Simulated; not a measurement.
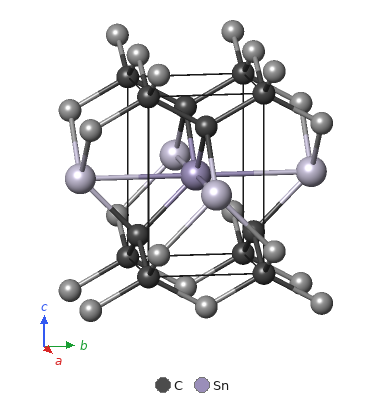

Crystal structure, ball-and-stick style, seen slightly off an axis. The parallelepiped is the conventional unit cell. Outside the box, the atoms bonded to those within are drawn, in fainter colours.

SnC3, space group P-4m2 (No. 115), a = 2.898 Å, b = 2.898 Å, c = 4.517 Å, α = 90.00°, β = 90.00°, γ = 90.00°. The initial geometry was a structure type filled with these elements by a generator (whether the compound takes this form wasn't checked). The cell was then strained or its atoms displaced on purpose. A calculation with the program used it as input.

This one geometry was computed with an electronic-structure code (DFT, plane waves, PAW) at three levels of theory: r2SCAN, PBE and HSE06. It was relaxed with r2SCAN and then strained.

> Which level gives the highest pressure at this volume, and what does that say about its equilibrium volume?

Highest: PBE (23.6 GPa), which points to the largest equilibrium volume. Lowest, with the smallest volume: HSE06 (17.1 GPa). Levels within 0.5 GPa of each other can't be told apart.

> How does the band gap change with the level of theory?

PBE: a gap of 0.35 eV, indirect; r2SCAN: a gap of 0.53 eV, indirect; HSE06: a gap of 1.29 eV, indirect.

> Collect the results in a table.

| level | cutoff (eV) | k-mesh of the run's cell | gap (eV) | pressure (GPa) |
| --- | --- | --- | --- | --- |
| r2SCAN | 500 | 8×8×6 | 0.53 | 21.1 |
| PBE | 420 | 8×8×6 | 0.35 | 23.6 |
| HSE06 | 420 | 6×6×4 | 1.29 | 17.1 |

Gaps are taken on the k-mesh, the band path or extra points of each run.

Wall time of the runs with 4 atoms in the input: PBE single point, 1.7 s; r2SCAN single point, 4.1 s; HSE06 single point, 36 s. They ran on 4 threads (processor not recorded). Launch command: `dft run input.yaml --threads 4 --pin off --max-ram 3686MiB --backend cpu --events-out ev --progress --plain --runs-dir out`. The times give a sense of scale, and aren't a controlled comparison. The program was a development build.
